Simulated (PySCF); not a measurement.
## Geometry relaxation of RuNO3 (charge −1)

- system: RuNO3, charge −1
- method: PBE-D3(BJ)/ma-def2-SVP geometry optimisation, gas phase (PySCF 2.14.0)

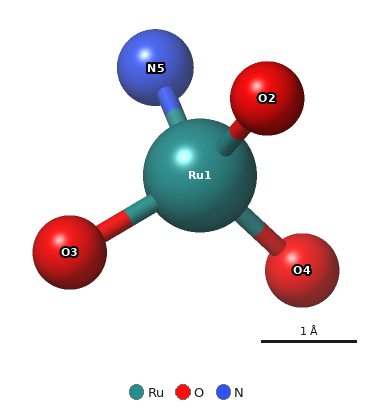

*The structure as given in the input (ball-and-stick view, seen at a tilt; atoms are numbered from 1 in the order of the input). Sticks mark near contacts.*

Bond lengths as drawn: N–Ru 1.65 Å and O–Ru 1.66 Å.

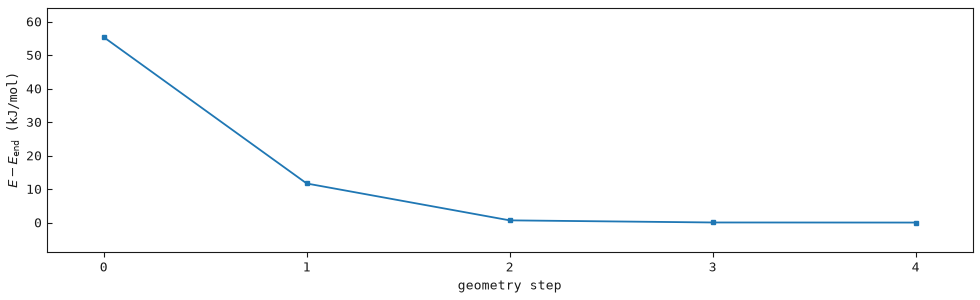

*Progress of the relaxation, step by step (steps are counted from 0).*

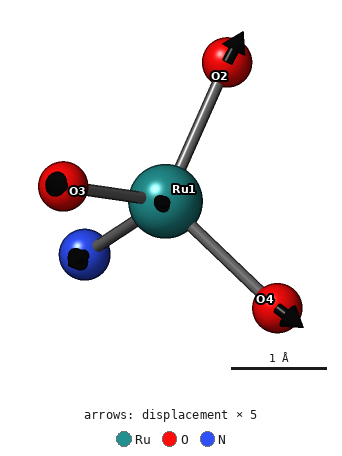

*The starting structure with the displacements as black arrows, magnified 5 times (ball-and-stick view, seen at a tilt). The two geometries are laid on each other by the best rigid fit.*

O2 moves most after the best rigid fit: 0.076 Å. By element the largest moves are O 0.076 Å, N 0.066 Å, Ru 0.039 Å. Among the contacts that change: Ru1–O2 1.661 → 1.746 Å, Ru1–N5 1.646 → 1.673 Å. Over 4 geometry steps the energy falls by 55.4 kJ/mol. The largest force component goes from 4.5 to 0.0079 eV/Å. (Atoms are counted from 1 in the order of the input.)

The input that produced these results follows, with the program's output.

Input:
```
{"job": {"xc": "PBE", "basis": "ma-def2-SVP", "d3": "d3bj", "grid": 1, "kind": "geom"}, "charge": -1, "multiplicity": 1}
Ru     0.022456     0.033580     0.006513
O     -0.013762    -0.036199     1.665301
O      1.573398    -0.029531    -0.583899
O     -0.811279     1.346632    -0.576331
N     -0.753570    -1.308767    -0.545954
```

The first line tells a small driver script what to run in PySCF; the rest is the geometry in Å.

Launch command:
```bash
OMP_NUM_THREADS=1 python <driver script> task.json out
```

The program's output:
```
step   0  E = -374.93143304  max force = 0.086840
step   1  E = -374.94807631  max force = 0.031475
step   2  E = -374.95226830  max force = 0.008211
step   3  E = -374.95250892  max force = 0.001188
step   4  E = -374.95251884  max force = 0.000154
optimisation converged
```

Trajectory as extended XYZ (Å, eV, eV/Å), 5 frames, from step=0 to step=4:
```
5
Properties=species:S:1:pos:R:3:forces:R:3 step=0 energy=-10202.40395
Ru    0.0225    0.0336    0.0065   -1.3516  -2.3230  -0.9653
O    -0.0138   -0.0362    1.6653    0.0931   0.1194   4.4655
O     1.5734   -0.0295   -0.5839    4.1991   0.1488  -1.3940
O    -0.8113    1.3466   -0.5763   -1.9856   3.7249  -1.3953
N    -0.7536   -1.3088   -0.5460   -0.9549  -1.6701  -0.7109
5
Properties=species:S:1:pos:R:3:forces:R:3 step=1 energy=-10202.85684
Ru    0.0022   -0.0001   -0.0067    0.3056   0.5144   0.2051
O    -0.0134   -0.0376    1.7847    0.0199   0.0438  -1.6185
O     1.6848   -0.0265   -0.6199   -1.5196   0.0343   0.5620
O    -0.8661    1.4447   -0.6147    0.7900  -1.2959   0.5676
N    -0.7897   -1.3743   -0.5774    0.4041   0.7033   0.2838
5
Properties=species:S:1:pos:R:3:forces:R:3 step=2 energy=-10202.97091
Ru    0.0029    0.0010   -0.0063    0.1587   0.2746   0.1094
O    -0.0110   -0.0349    1.7503    0.0059   0.0075  -0.4222
O     1.6536   -0.0208   -0.6052   -0.3948   0.0140   0.1485
O    -0.8464    1.4209   -0.5977    0.2072  -0.3347   0.1542
N    -0.7825   -1.3613   -0.5757    0.0230   0.0387   0.0101
5
Properties=species:S:1:pos:R:3:forces:R:3 step=3 energy=-10202.97746
Ru    0.0035    0.0023   -0.0057   -0.0144  -0.0274  -0.0180
O    -0.0102   -0.0369    1.7383    0.0007  -0.0062   0.0611
O     1.6430   -0.0159   -0.5990    0.0569   0.0086  -0.0156
O    -0.8392    1.4141   -0.5884   -0.0265   0.0541  -0.0104
N    -0.7809   -1.3588   -0.5798   -0.0167  -0.0291  -0.0171
5
Properties=species:S:1:pos:R:3:forces:R:3 step=4 energy=-10202.97773
Ru    0.0033    0.0019   -0.0058    0.0001   0.0002  -0.0058
O    -0.0107   -0.0402    1.7395   -0.0008  -0.0079   0.0021
O     1.6444   -0.0142   -0.5988    0.0019   0.0057   0.0023
O    -0.8400    1.4160   -0.5863   -0.0004   0.0040   0.0075
N    -0.7807   -1.3588   -0.5831   -0.0008  -0.0019  -0.0061
```

Results in brief:

```csv
quantity,value
outcome,converged
total energy,−374.952519 hartree
point group,C3v
hardware,"1 CPU thread, shared host"
wall time,25 s
peak memory,0.36 GiB
```

Remarks:

The run takes a singlet; with an open-shell metal another spin state may lie lower.

Hardware: one thread of Arm Neoverse V2. The machine was shared with other jobs.
